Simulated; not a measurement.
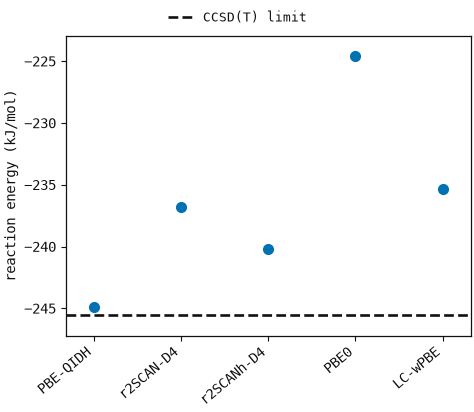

Electronic reaction energy of Si₂H₃ClF₂ (F[Si](F)([SiH3])Cl) + CH₄OZn (C[O][ZnH]) → ZnSiH₄O ([SiH3][O][ZnH]) + CH₃ClF₂Si (C[Si](F)(F)Cl) (SMILES in brackets) at several levels (functionals in def2-TZVPP unless a basis is named), isolated molecules at PBE0-D4 triple-zeta geometries, minima by their frequencies, no zero-point or thermal terms. The line is frozen-core CCSD(T) at the basis limit (MP2 extrapolated from triple and quadruple zeta, plus CCSD(T) less MP2 in a smaller set). Choice of cores on heavy atoms: Zn/Cu 3s3p. PBE-QIDH holds a correlation term that converges slowly with the basis, so part of the distance to the limit is basis error. No dispersion term is added to PBE-QIDH, PBE0 and LC-wPBE.

Question: Which level comes closest to the line (CCSD(T) limit), and which misses most?

Answer: Closest PBE-QIDH (−244.9 kJ/mol), against −245.5 kJ/mol; farthest PBE0 (−224.6 kJ/mol).

Question: What range do the values span, the line included?

Answer: From −245.5 kJ/mol (CCSD(T) limit) to −224.6 kJ/mol (PBE0).

Note: no scalar relativity up to krypton.
